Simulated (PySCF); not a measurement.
## Electronic structure of C$_{6}$H$_{13}$FOSi$_{2}$ in real space

```
atom    x (Å)    y (Å)    z (Å)
   C  -2.4876   3.5102  -0.7091
   C  -2.2926   2.3710  -0.3989
   C  -2.0707   0.9739  -0.0687
   F  -3.1027   0.2048  -0.5900
   C  -0.7372   0.4798  -0.6277
   C  -0.4594  -0.9859  -0.2946
  Si  -0.3424  -1.3263   1.5878
   C   0.8886  -1.3901  -0.8713
   O   1.8839  -0.9602   0.0187
  Si   3.3258  -0.2942  -0.3022
   H  -2.6506   4.5164  -0.9584
   H  -2.1171   0.8341   1.0208
   H   0.0562   1.1089  -0.2184
   H  -0.7536   0.6160  -1.7148
   H  -1.2392  -1.5959  -0.7575
   H   0.3854  -2.5720   1.8079
   H  -1.7081  -1.4961   2.1011
   H   0.2845  -0.1932   2.2666
   H   1.0519  -0.9645  -1.8690
   H   0.9553  -2.4815  -0.9548
   H   3.1649   0.9126  -1.1222
   H   3.7641  -0.0174   1.0549
   H   4.1959  -1.2233  -1.0309
```

Geometry: GFN2-xTB.

Method: PBE0/pcSseg-1, SCF density, gas phase, non-relativistic (PySCF).

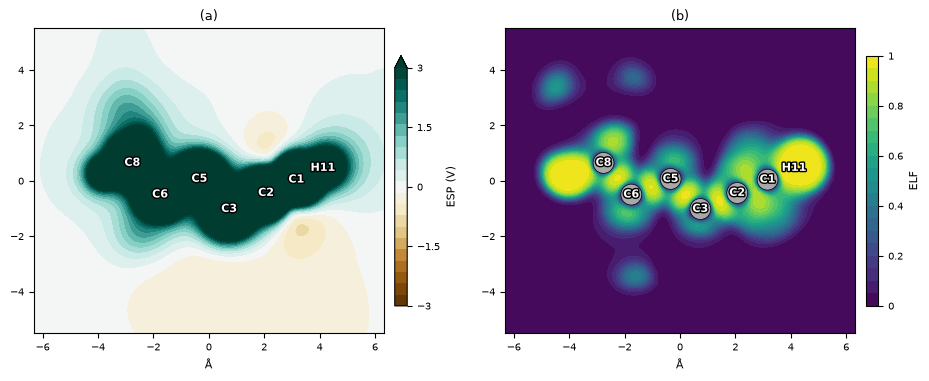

Figure 1. (a) molecular electrostatic potential; (b) electron localisation function on the plane of atoms C2, C3 and C5. Grey discs cover the atomic cores in the ELF map.

> What do the fields say about this system?

The section cuts through C and H sites.
C–C (1.20 Å): the ELF peaks at about 0.85 between the atoms: a short, multiple covalent bond.
C–H (1.05 Å): the ELF climbs to about 1 towards the hydrogen, as it does in any bond to H; an ordinary covalent bond to hydrogen.
In this plane, outside the dense part of the molecule, the potential is most negative (−0.8 V) near C1.

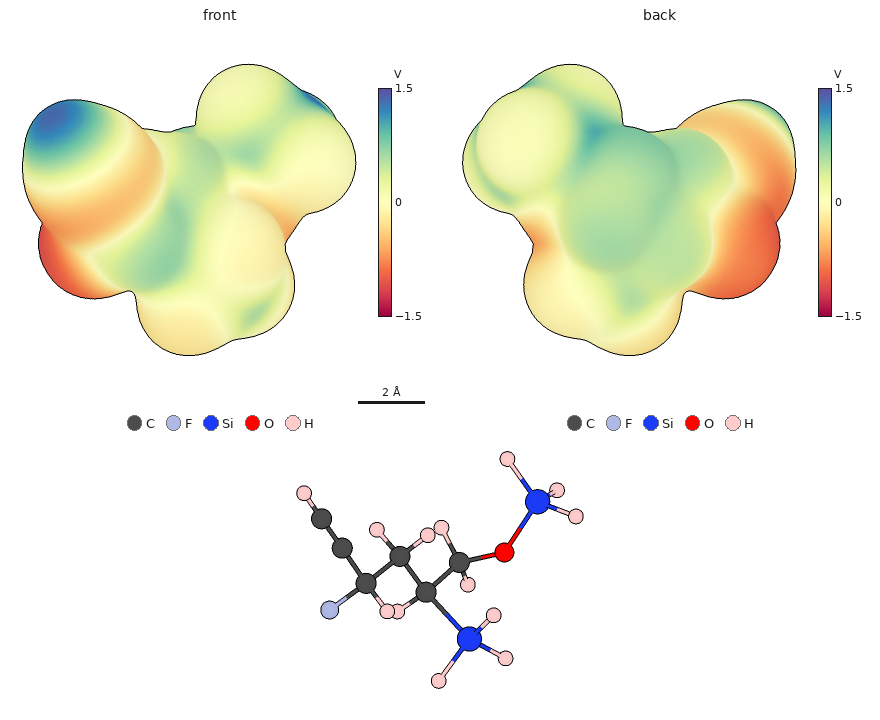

Figure 2. The molecular electrostatic potential painted on the density surface at 0.001 e/bohr³, seen from the front and from behind; red is negative and blue positive. The bare structure is drawn below in the same view.

> Which sites attract a positive test charge, and which a negative one?

A positive charge is drawn to the negative regions and a negative charge to the positive ones. The most negative region (about −1.1 V, or −25 kcal/mol for a unit charge) lies over F4, the most positive (about +1.3 V, or +30 kcal/mol for a unit charge) over Si10 and H11.

Timing: the PBE0/pcSseg-1 NMR shielding run behind this (23 atoms in its input) took 2.5 min of wall time on one thread of Arm Neoverse N1, with a peak memory of 1.2 GiB. The host was shared with other jobs, which can slow a run.
